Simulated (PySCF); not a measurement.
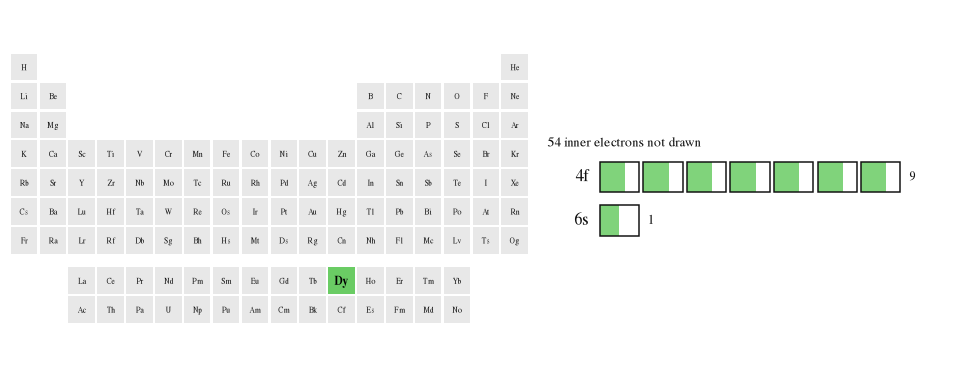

*Left, the place of dysprosium in the periodic table; right, the outer shells of the nominal configuration: a box for each of the 2l + 1 orbitals, shaded by the share of the shell that is filled, with the electron count at the right.*

## Run report: Dy²⁺, atomic calculation

Dy²⁺, configuration 1s2 2s2 2p6 3s2 3p6 3d10 4s2 4p6 4d10 4f9 5s2 5p6 6s1, multiplicity 7. Computed at this level: unrestricted TPSS, ANO-RCC-VTZP, spin-free X2C-1e, Gaussian nucleus (PySCF).

## Log (extracts)
```
damping factor = 0
level_shift factor = 0
DIIS = <class 'pyscf.scf.diis.CDIIS'>
diis_start_cycle = 1
diis_space = 10
diis_damp = 0
SCF conv_tol = 1e-09
SCF conv_tol_grad = None
number electrons alpha = 35  beta = 29
XC functionals = TPSS
    J. Tao, J. P. Perdew, V. N. Staroverov, and G. E. Scuseria.,  Phys. Rev. Lett. 91, 146401 (2003)
    J. P. Perdew, J. Tao, V. N. Staroverov, and G. E. Scuseria.,  J. Chem. Phys. 120, 6898 (2004)
    J. Tao, J. P. Perdew, V. N. Staroverov, and G. E. Scuseria.,  Phys. Rev. Lett. 91, 146401 (2003)
    J. P. Perdew, J. Tao, V. N. Staroverov, and G. E. Scuseria.,  J. Chem. Phys. 120, 6898 (2004)
cycle= 1 E= -12155.2359146706  delta_E= -0.0172  |g|= 0.443  |ddm|= 0.257
cycle= 2 E= -12155.1943419242  delta_E= 0.0416  |g|= 0.795  |ddm|= 0.239
cycle= 3 E= -12155.2551103323  delta_E= -0.0608  |g|= 0.00845  |ddm|= 0.143
cycle= 4 E= -12155.255148745  delta_E= -3.84e-05  |g|= 0.00379  |ddm|= 0.0713
cycle= 5 E= -12155.255112168  delta_E= 3.66e-05  |g|= 0.00164  |ddm|= 0.0633
cycle= 6 E= -12155.2551060862  delta_E= 6.08e-06  |g|= 0.000127  |ddm|= 0.0163
cycle= 7 E= -12155.2551060545  delta_E= 3.17e-08  |g|= 3.58e-05  |ddm|= 0.00111
cycle= 8 E= -12155.2551060518  delta_E= 2.72e-09  |g|= 8.65e-06  |ddm|= 0.000355
cycle= 9 E= -12155.2551060516  delta_E= 1.31e-10  |g|= 1.17e-06  |ddm|= 8.82e-05
converged SCF energy = -12155.2551060516  <S^2> = 12.002103  2S+1 = 7.0006008
```

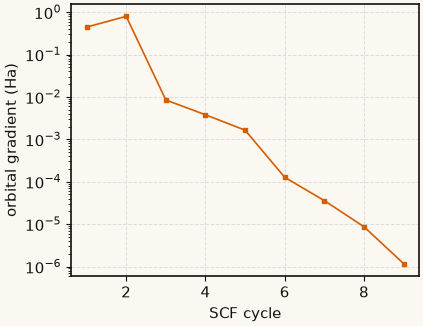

*Convergence: orbital gradient against the SCF cycle.*

The residual falls almost steadily, with no more than small rises or pauses. It goes from 0.44 to 1.2×10⁻⁶ in 9 steps.

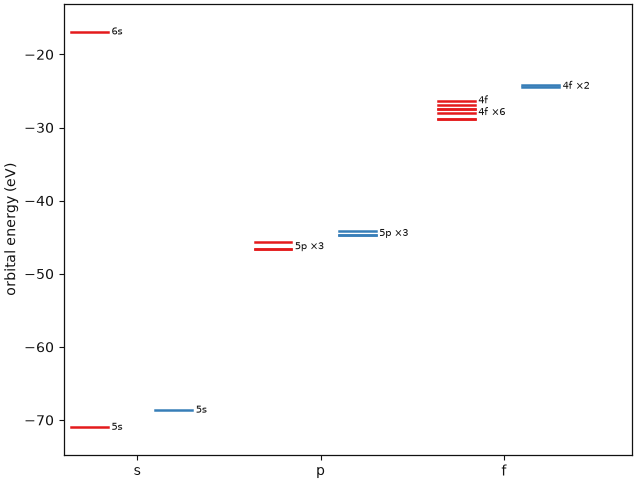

*Orbital energies of the mean field, from the top down to −71.0 eV, by angular momentum, α spin at the left of each column and β at the right; ×n counts the orbitals under one label. Empty levels that the record names by l alone aren't drawn.*

The highest filled orbital is 6s α at −16.9 eV, the lowest empty one f β at −23.9 eV.

## The input
```python
from pyscf import gto, scf, dft, mp, cc
import basis_set_exchange as bse
mol = gto.M(atom="Dy 0 0 0", charge=2, spin=6, symmetry="D2h",
            basis=gto.basis.parse(bse.get_basis("ANO-RCC-VTZP", elements=["Dy"], fmt="nwchem")),
            nucmod="G")
mf = dft.UKS(mol, xc="TPSS").sfx2c1e()
mf.irrep_nelec = {'Ag': (10, 9), 'B1g': (2, 2), 'B2g': (2, 2), 'B3g': (2, 2), 'Au': (1, 0), 'B1u': (6, 4), 'B2u': (6, 6), 'B3u': (6, 4)}
mf.kernel()
```

The script is an equivalent of what the driver set up; the driver started from orbitals of its own, so the log can be shorter than this script's would be, and it computed the properties (radii, ⟨L²⟩, response) afterwards. It held the occupations shell by shell, which the script's counts by irreducible representation don't always enforce.

## Summary

- outcome: converged
- total energy: −12155.2551 hartree
- ⟨S²⟩: 12.002
- ⟨L²⟩: 24.01
- SCF iterations: 9
- hardware: 1 CPU thread, shared host
- CPU time: 23 s (integrals apart)

## Remarks

The driver held the occupations shell by shell, and empty d levels lie below the filled 6s. The script shown fixes the counts by irreducible representation only, so by itself it can fall to another configuration. This is not the ground configuration of the species. ⟨L²⟩ departs from that of the intended term, so the determinant mixes terms.
